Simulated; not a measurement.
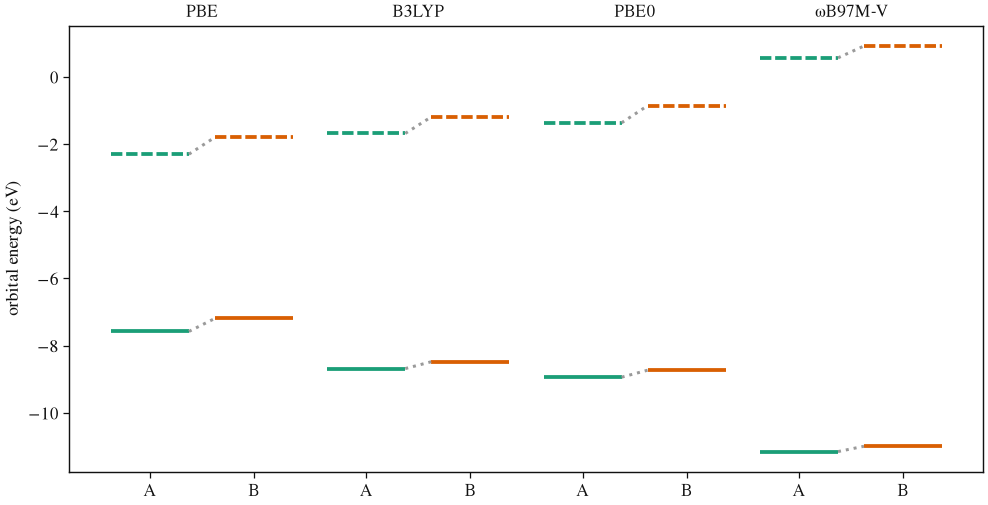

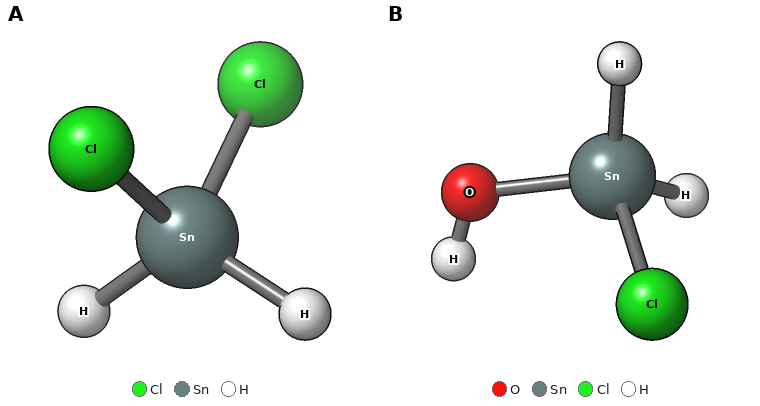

One change: A, SnH₂Cl₂ (SMILES [Cl][SnH2][Cl]), becomes B, SnH₃OCl (SMILES [OH][SnH2][Cl]). Cl on Sn is replaced by OH. HOMO (solid) and LUMO (dashed) computed in def2-TZVPP at PBE0-D4/def2-TZVP geometries, both minima by their frequencies, gas phase. Empty levels above zero depend strongly on the basis.

> What does the change do to HOMO and LUMO?

PBE: the HOMO rises by 0.39 eV, the LUMO rises by 0.50 eV, and the separation goes from 5.28 to 5.39 eV. B3LYP: the HOMO rises by 0.20 eV, the LUMO rises by 0.49 eV, and the separation goes from 7.00 to 7.29 eV. PBE0: the HOMO rises by 0.21 eV, the LUMO rises by 0.51 eV, and the separation goes from 7.57 to 7.87 eV. ωB97M-V: the HOMO rises by 0.16 eV, the LUMO rises by 0.35 eV, and the separation goes from 11.72 to 11.91 eV.

> Do the functionals agree on the effect?

They agree on the direction for both levels; the HOMO shift lies between 0.16 and 0.39 eV and the LUMO shift between 0.35 and 0.51 eV, while the separations themselves differ by up to 6.5 eV between functionals.

Known limits of this run: core potentials past krypton; spin-orbit coupling is left out, and with Sn it can shift these values.
